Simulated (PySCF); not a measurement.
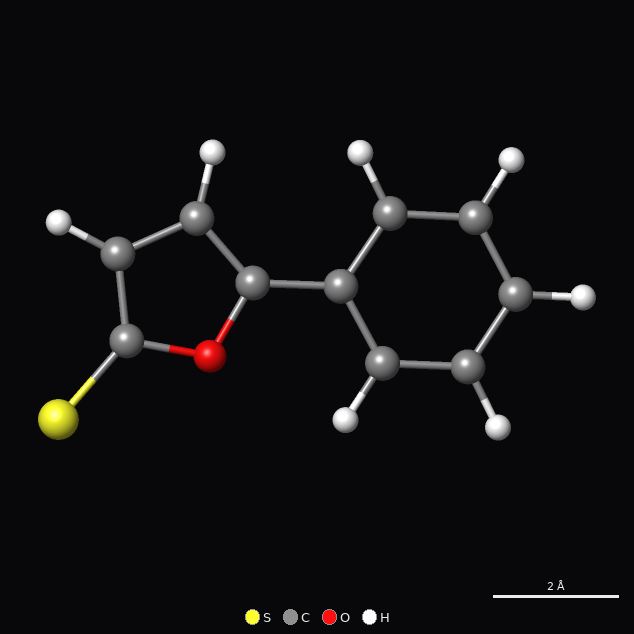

A ball-and-stick model of a molecule. Every bond is drawn as one stick, whatever its order.

The species has charge −1 and is a spin singlet.

Description:

Formula C₁₀H₇OS⁻. Its SMILES string is `[S-]c1ccc(-c2ccccc2)o1`. Independent rings (smallest set): 1 of 5 members, 1 of 6 members, 2 of them aromatic. The point group is Cs. All atoms lie on one plane. Coordination: 10 C trigonal planar; 1 O bent.

The parts below concern this one geometry. Atoms keep their numbers from picture to picture. The geometry was computed by an optimisation with PBE0-D3(BJ)/def2-SVP. No frequency run is at hand to confirm it as a minimum.

Shape

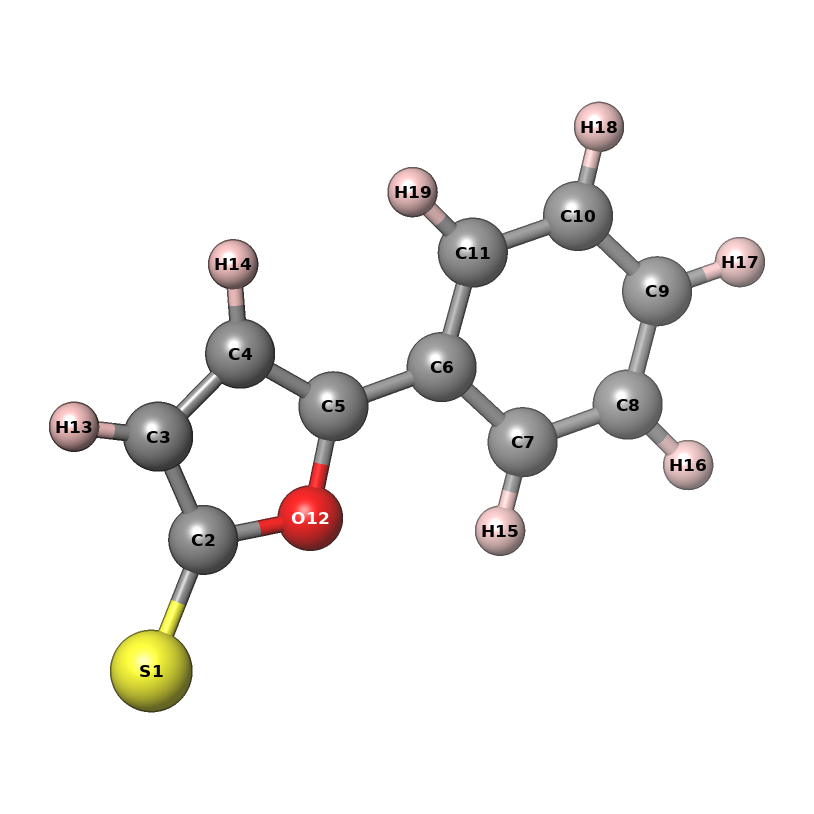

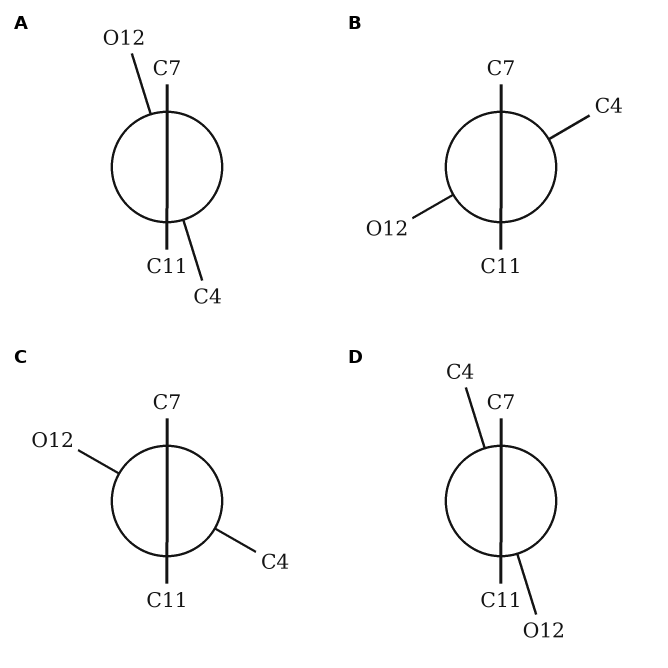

Atoms fade into the background with distance from the viewer. Bonds that would overlap in a projection are set slightly apart. No frequency run is at hand to confirm it as a minimum.

> Which Newman projection shows the view along C6–C5, with C6 in front?

A. The torsion angle C7–C6–C5–O12 is 0°, synperiplanar (eclipsed).

Bond orders

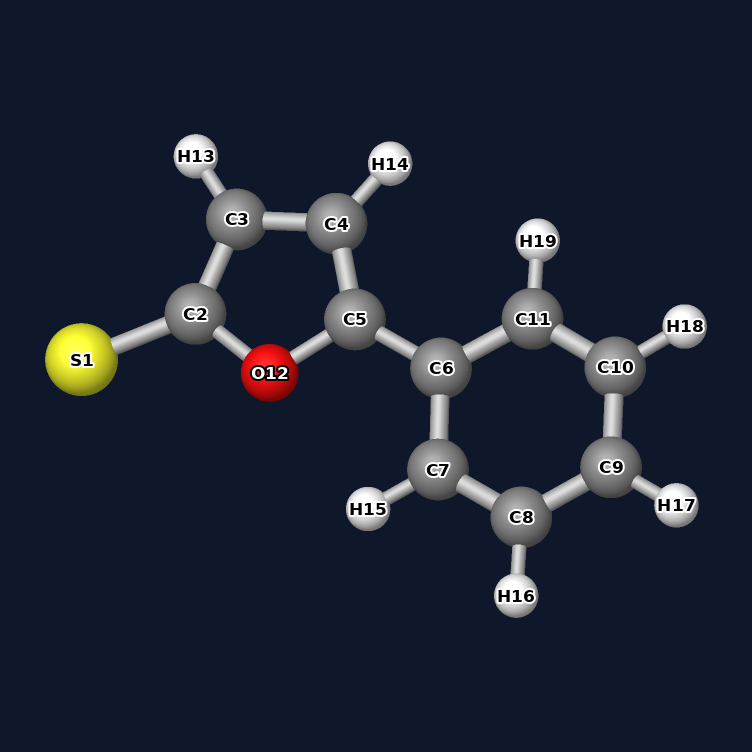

The thickness of each stick grows with its Mayer bond order. No frequency run is at hand to confirm it as a minimum. Computed with PBE0/pcSseg-1 in chloroform (IEF-PCM) (PySCF 2.14.0).

List the Mayer bond orders of S1–C2, C2–C3, C2–O12, C3–C4, C4–C5, C5–C6, C5–O12, C6–C7, C6–C11, C7–C8, C8–C9, C9–C10, C10–C11 (bonds between heavy atoms, one of each equivalent set).

| bond | Mayer order | length (Å) |
| --- | --- | --- |
| S1–C2 | 1.29 | 1.680 |
| C2–C3 | 1.37 | 1.407 |
| C2–O12 | 1.00 | 1.375 |
| C3–C4 | 1.32 | 1.404 |
| C4–C5 | 1.44 | 1.385 |
| C5–C6 | 1.08 | 1.432 |
| C5–O12 | 1.00 | 1.367 |
| C6–C7 | 1.36 | 1.416 |
| C6–C11 | 1.37 | 1.417 |
| C7–C8 | 1.46 | 1.389 |
| C8–C9 | 1.41 | 1.398 |
| C9–C10 | 1.39 | 1.400 |
| C10–C11 | 1.48 | 1.387 |

Quadrupole coupling

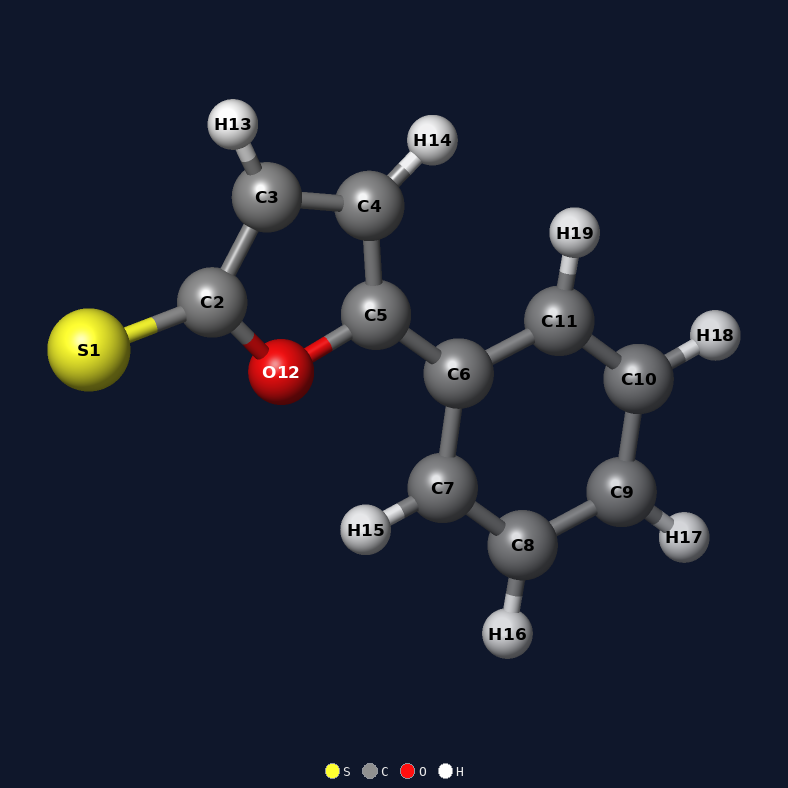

No frequency run is at hand to confirm it as a minimum. Electric field gradients from the ground-state density, PBE0/pcSseg-1 in chloroform (IEF-PCM) (PySCF 2.14.0), non-relativistic apart from any core potentials.

Give the largest field-gradient component, the quadrupole coupling constant and the asymmetry for 33S at S1 (Q = −67.81 mb), 17O at O12 (Q = −25.6 mb).

| atom | V_zz (a.u.) | e²qQ/h (MHz) | η |
| --- | --- | --- | --- |
| S1 | 2.334 | −37.2 | 0.41 |
| O12 | 1.527 | −9.19 | 0.18 |

Electronic properties

No frequency run is at hand to confirm it as a minimum. Level of theory: PBE0/pcSseg-1 in water (IEF-PCM) (PySCF 2.14.0).

Predict the main results.

- HOMO energy (Kohn–Sham orbital): −4.61 eV
- LUMO energy (Kohn–Sham orbital): −0.83 eV
- HOMO–LUMO gap: 3.79 eV

Wall time of the runs with 19 atoms in the input: PBE0/pcSseg-1 NMR shielding (2 runs), 44 to 47 s each; PBE0-D3(BJ)/def2-SVP geometry optimisation, 2.2 min. They ran on one thread (processor not recorded). Each time covers all that its run computed.
